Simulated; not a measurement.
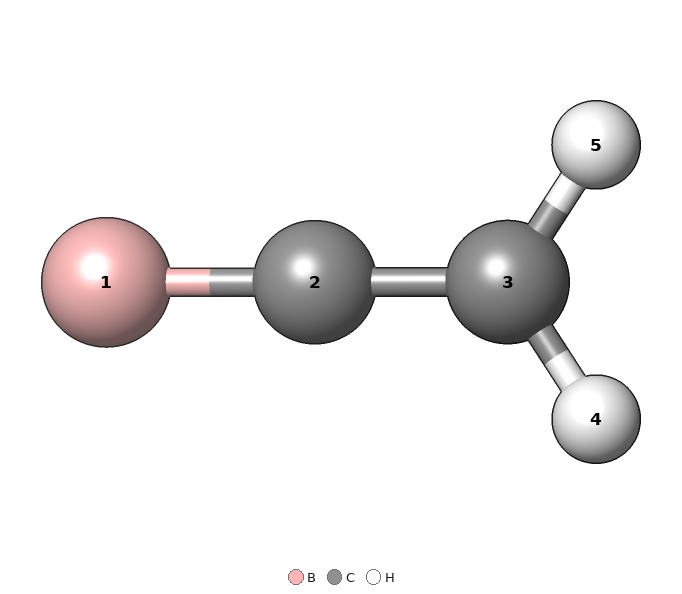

Numbered structure. State: charge −1, singlet. The geometry was computed by an optimisation with PBE0-D4/def2-TZVPD. No frequency run is at hand to confirm it as a minimum.

Which atoms are bonded, and how long are the bonds?

```
 bond  length (Å)
B1–C2       1.426
C2–C3       1.318
C3–H4       1.100
C3–H5       1.100
```

Run time: the PBE0-D4/def2-TZVPD run behind this (5 atoms in its input) needed 8 s (wall time) on 2 threads of Arm Neoverse V1. The host was shared, and the program was a development build.
